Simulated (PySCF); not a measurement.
# NMR shielding calculation of C$_{3}$H$_{10}$ClGaS

C$_{3}$H$_{10}$ClGaS, computed with GIAO PBE0/pcSseg-1 NMR shielding, non-relativistic, gas phase (PySCF 2.14.0).

The geometry comes from this level: GFN2-xTB, coordinate held. Figures and captions count atoms from 1; the log counts them from 0 in places.

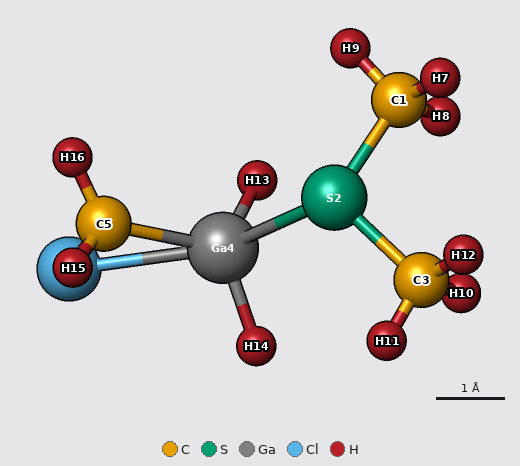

*The structure (ball-and-stick view, seen at a tilt; atoms are numbered from 1 in the order of the input). Sticks mark near contacts.*

Key numbers

```json
{"quantity": "outcome", "value": "converged"}
{"quantity": "total energy", "value": "−2902.603045 hartree"}
{"quantity": "HOMO", "value": "−7.11 eV"}
{"quantity": "LUMO", "value": "0.34 eV"}
{"quantity": "dipole moment", "value": "5.15 D"}
{"quantity": "isotropic shielding, C", "value": "154.7 to 164.1 ppm"}
{"quantity": "isotropic shielding, S", "value": "571.7 ppm"}
{"quantity": "isotropic shielding, Ga", "value": "1598.9 ppm"}
{"quantity": "isotropic shielding, Cl", "value": "989.3 ppm"}
{"quantity": "isotropic shielding, H", "value": "27.7 to 29.6 ppm"}
{"quantity": "hardware", "value": "1 CPU thread, shared host"}
{"quantity": "wall time", "value": "42 s"}
{"quantity": "peak memory", "value": "1 GiB"}
```

Remarks

Spin–orbit coupling is left out, which matters for the heavy atoms.

Input file
```
{"job": {"kind": "nmr", "xc": "PBE0", "basis": "pcSseg-1", "every": 1, "pop": false}, "charge": 0, "multiplicity": 1}
C     -1.791570     1.317183     0.462651
S     -0.642841     0.401024    -0.603204
C     -1.736261    -0.796277    -1.420645
Ga     1.254722    -0.701622     0.771532
C      2.866118     0.292523     0.129345
Cl     3.613343    -0.867459     1.339120
H     -2.513978     1.831836    -0.162932
H     -2.285162     0.639367     1.153956
H     -1.189258     2.034773     1.011735
H     -2.210740    -1.437691    -0.683108
H     -1.101620    -1.385139    -2.075527
H     -2.475321    -0.252031    -2.000017
H      0.668268    -0.321827     2.147741
H      1.017178    -2.123876     0.224484
H      3.369474     0.093582    -0.818132
H      3.149886     1.291379     0.464548
```

The first line tells a small driver script what to run in PySCF; the rest is the geometry in Å.

Command:
```bash
OMP_NUM_THREADS=1 python <driver script> task.json out
```

Output
```
coarse grid: 60312 points
cycle   1  E = -2902.5337571438  dE = -2.558e-01  |g| = 9.344e-01  |ddm| = 3.541e+00
cycle   2  E = -2902.5124259812  dE =  2.133e-02  |g| = 1.030e+00  |ddm| = 8.567e-01
cycle   3  E = -2902.6018855336  dE = -8.946e-02  |g| = 8.711e-02  |ddm| = 5.102e-01
cycle   4  E = -2902.6028716462  dE = -9.861e-04  |g| = 1.904e-02  |ddm| = 9.720e-02
cycle   5  E = -2902.6029707706  dE = -9.912e-05  |g| = 2.939e-03  |ddm| = 2.829e-02
cycle   6  E = -2902.6029725049  dE = -1.734e-06  |g| = 1.069e-03  |ddm| = 3.777e-03
final grid: 124128 points
cycle   7  E = -2902.6030446249  dE =  9.637e-08  |g| = 1.305e-03  |ddm| = 2.419e-03
cycle   8  E = -2902.6030443027  dE =  3.222e-07  |g| = 1.721e-03  |ddm| = 2.423e-03
cycle   9  E = -2902.6030450438  dE = -7.411e-07  |g| = 1.217e-04  |ddm| = 1.414e-03
cycle  10  E = -2902.6030450474  dE = -3.623e-09  |g| = 1.908e-05  |ddm| = 1.090e-04
cycle  11  E = -2902.6030450475  dE = -9.277e-11  |g| = 2.948e-06  |ddm| = 2.041e-05
```

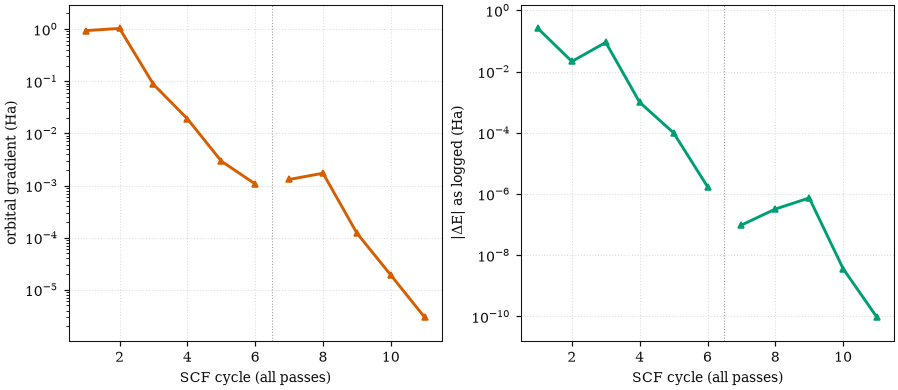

*Convergence of the self-consistent field: orbital gradient and size of the energy change against the SCF cycle. The dotted line marks the change from a coarse to the final integration grid.*

The first 6 cycles use a coarse grid, the final grid takes over at cycle 7, and the field converges after 11 cycles in all.

```
converged SCF energy = -2902.6030450475

GIAO shielding tensors (ppm)
atom      isotropic    diamagn.    paramagn.     s11        s22        s33       span
  0 C      163.828     251.943     -88.114    147.616    157.056    186.813     39.197
  1 S      571.722    1059.795    -488.073    448.059    556.426    710.680    262.620
  2 C      164.106     251.786     -87.681    146.981    158.121    187.215     40.234
  3 Ga    1598.918    2636.300   -1037.382   1423.893   1545.269   1827.593    403.700
  4 C      154.733     253.727     -98.994    120.865    144.396    198.937     78.072
  5 Cl     989.314    1144.946    -155.631    873.862   1027.073   1067.008    193.146
  6 H       29.598      29.745      -0.147     23.989     26.936     37.870     13.881
  7 H       29.550      30.739      -1.189     24.703     27.557     36.391     11.688
  8 H       29.571      30.891      -1.320     24.140     27.644     36.928     12.788
  9 H       29.533      30.625      -1.092     24.502     27.636     36.461     11.959
 10 H       29.543      30.618      -1.075     24.161     27.395     37.072     12.911
 11 H       29.619      29.595       0.024     24.044     26.953     37.859     13.815
 12 H       27.705      28.912      -1.207     19.879     25.253     37.982     18.103
 13 H       27.711      28.951      -1.240     19.795     25.203     38.134     18.339
 14 H       28.697      30.631      -1.934     23.504     26.799     35.786     12.282
 15 H       28.720      30.723      -2.002     23.594     26.837     35.730     12.136
```

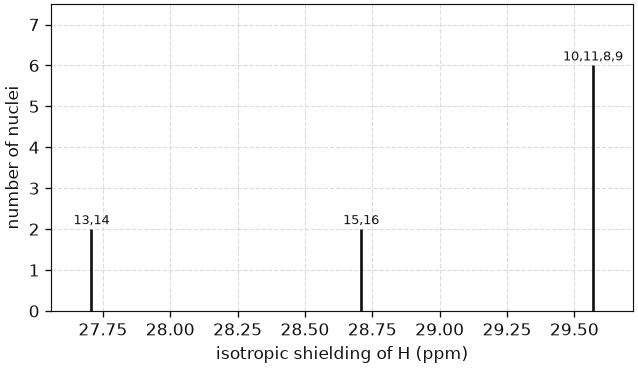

*Isotropic shieldings of the hydrogen nuclei in this fixed geometry, labelled by atom number; shielding grows to the right, so chemical shift grows to the left.*

The least shielded is H13 (27.7 ppm), the most shielded H12 (29.6 ppm).

Hardware used: one thread of Arm Neoverse N1. The machine was shared with other jobs.
